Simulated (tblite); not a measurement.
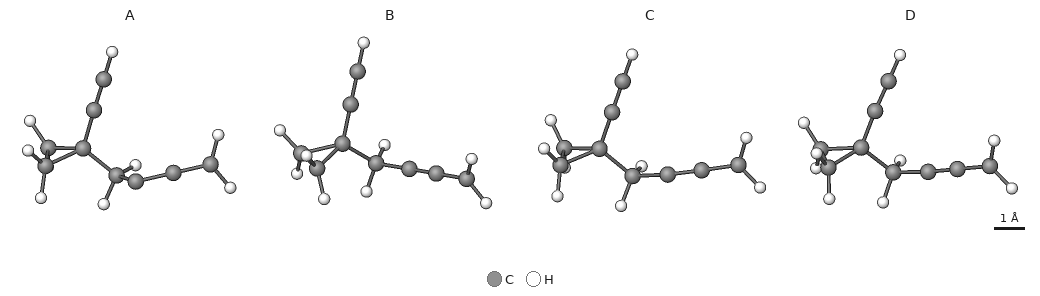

4 geometries from one relaxation of C9H9 (multiplicity 2), in shuffled order. Style: ball-and-stick. Shown at a tilt.

These are results of GFN2-xTB geometry optimisation, gas phase in tblite, not measurements. 

Order the frames from highest to lowest energy.

Answer. A, C, D, B. They are steps 0, 22, 91, 132, at +1.571 eV, +0.135 eV, +0.031 eV relative to the last. The largest move after the best rigid fit is that of an H atom, 1.46 Å. Largest moves by element: H 1.46 Å, C 1.24 Å. Among the contacts that change: C–C 1.324 → 1.222 Å, C–C 1.501 → 1.445 Å, C–H 1.125 → 1.080 Å, C–C 1.306 → 1.351 Å. Bond angles that change, for instance: C–C–C 112.7° → 177.0°, H–C–H 126.7° → 118.6°, C–C–C 103.9° → 111.3°. Over 132 geometry steps the energy falls by 1.571 eV. Cost: 0.95 s on 1 thread of Arm Neoverse V1, with other jobs on the host.
